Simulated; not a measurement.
**PaN2 (fluorite): a single-point run**

The task is a single-point run on PaN2 (fluorite). The structure is shown as the input types it.

Program: an electronic-structure code. Level of theory: DFT PBEsol, scalar-relativistic, plane waves, PAW. These are calculated values, not measurements.

**1. Starting point**

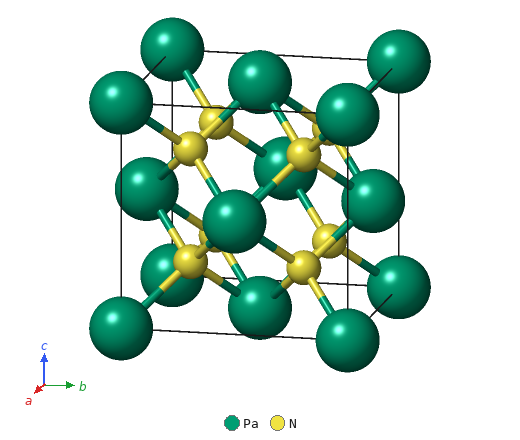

Start, viewed slightly off an axis; protactinium teal, nitrogen yellow. Atoms on the faces are drawn again on the opposite ones. The cell drawn here is the conventional one, which holds 4 of the cells typed in the input.

As a file:

```
Pa N
1.0
     0.00000    2.68633    2.68633
     2.68633    0.00000    2.68633
     2.68633    2.68633    0.00000
Pa N
1 2
Direct
  0.00000 0.00000 0.00000
  0.25000 0.25000 0.25000
  0.75000 0.75000 0.75000
```

**2. Input and run**

Input file input.yaml:

```yaml
crystal:
  lattice:
    - [0.0, 2.6863308313, 2.6863308313]
    - [2.6863308313, 0.0, 2.6863308313]
    - [2.6863308313, 2.6863308313, 0.0]
  atoms:
    - { symbol: Pa, position: [0.0, 0.0, 0.0], spin: 1.0 }
    - { symbol: "N", position: [0.25, 0.25, 0.25] }
    - { symbol: "N", position: [0.75, 0.75, 0.75] }
basis:
  ecutwfc: 420
  ecutrho_ratio: 4
kpoints:
  mp_grid: { grid: [10, 10, 10] }
hamiltonian:
  xc: pbesol
scf:
  occupations: { method: gaussian, width: 0.05 }
  max_iter: 75
output:
  forces: true
  stress: true
magnetization:
  spin_polarized: true
  initial_magnetization: 40
```

Started as:

```console
> dft run input.yaml --threads 4 --pin off --max-ram 4096MiB --backend cpu --events-out ev --progress --plain --runs-dir out
```

**Question.** How will this run end, and is anything wrong with its input?

This run ends as converged, with warnings (given moment on shells, seeded moment not kept). Its log warns: «where an SCF of this run starts from atoms to list the orders of its open shells, Pa (site 0, from 0) starts with 1.24 μB on its 5f shell ...»

The suspect setting: magnetization.initial_magnetization is 40. The risk with such a value is known (unrealistic starting moment). The run ends with a total moment of 0.00 μB. The run converged, but that does not make its result sound.

The test: delete magnetization.initial_magnetization (the default then holds).

The run behind this (3 atoms in its input) needed 4.4 s of wall time on 4 threads of Intel Xeon Platinum 8488C (Sapphire Rapids), with a peak memory of 0.52 GiB. The host was shared, so the time is rough. The program was a development build.
